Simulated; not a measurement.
# Li on the B site in BN: how the atoms around it move

Li on the B site in BN, a crystal with space group F4̄3m: charge state −2, in a supercell of 128 atoms. The atoms were relaxed with r²SCAN.

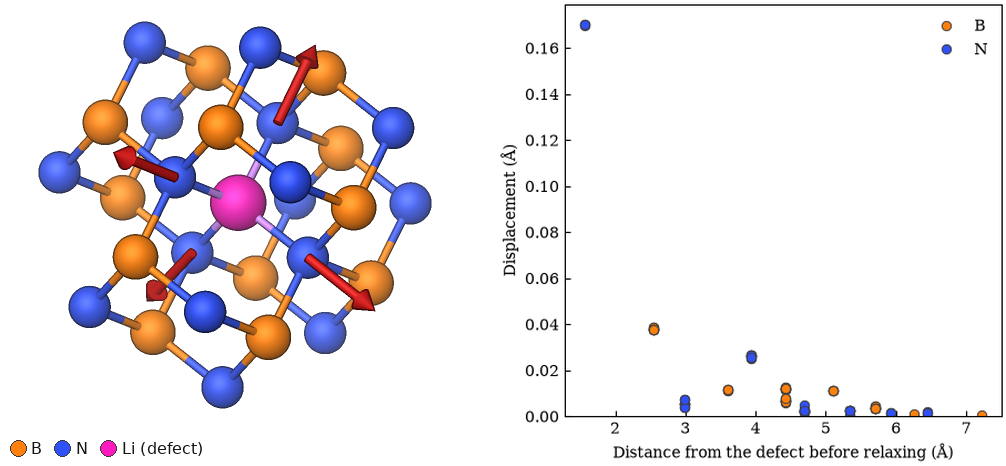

Left: the surroundings of the defect before relaxing, with arrows 9 times as long as the displacements. Right: how far each other atom moves.

The nearest neighbours of the Li atom are four N. Their distance from it grows from 1.56 to 1.73 Å on average. The largest displacement of another atom is 0.17 Å; beyond 5.1 Å, half the shortest distance between a defect and its periodic image, no atom moves by more than 0.01 Å.

Cost of the run (relaxation of atoms, r2SCAN, LiB63N64, 128 atoms, charge -2, k-mesh 1×1×1, cutoff 500 eV): 2.8 min of wall time on 4 threads of Arm Neoverse V1, shared host.
